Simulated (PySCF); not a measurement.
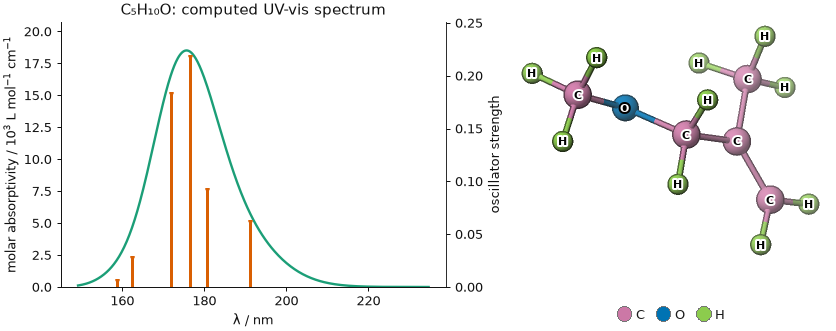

Computed absorption of C₅H₁₀O, SMILES C=C(C)COC. Vertical TDDFT excitations, PBE0/def2-SVPD (IEF-PCM cyclohexane) in PySCF, at a PBE0-D3(BJ)/def2-SVP geometry (no frequency check). The lowest 6 singlet states are shown; each is broadened by a Gaussian of 1/e half-width 0.40 eV. Sticks give oscillator strengths (right axis).

> Where is the maximum of the broadened curve, and how high is it?

At about 7.1 eV (176 nm), with ε near 19000 L mol⁻¹ cm⁻¹.

> Where is the lowest singlet, and is it bright?

S1 lies at 6.48 eV (191 nm) with f = 0.061, mainly HOMO−1 → LUMO (57 %); it is bright.

> Does any vertical transition fall in the visible?

No singlet lies below 3.1 eV (beyond 400 nm), so at this level no vertical transition falls in the visible.

Known limits of this run: states above the negative HOMO energy depend on the basis; one conformer of a flexible molecule; core orbitals are frozen in the response.

The TDDFT PBE0/def2-SVPD run behind this (16 atoms in its input) needed 26 s (wall time) on one thread of Arm Neoverse V1, with a peak memory of 0.88 GiB. The host was shared with other jobs.
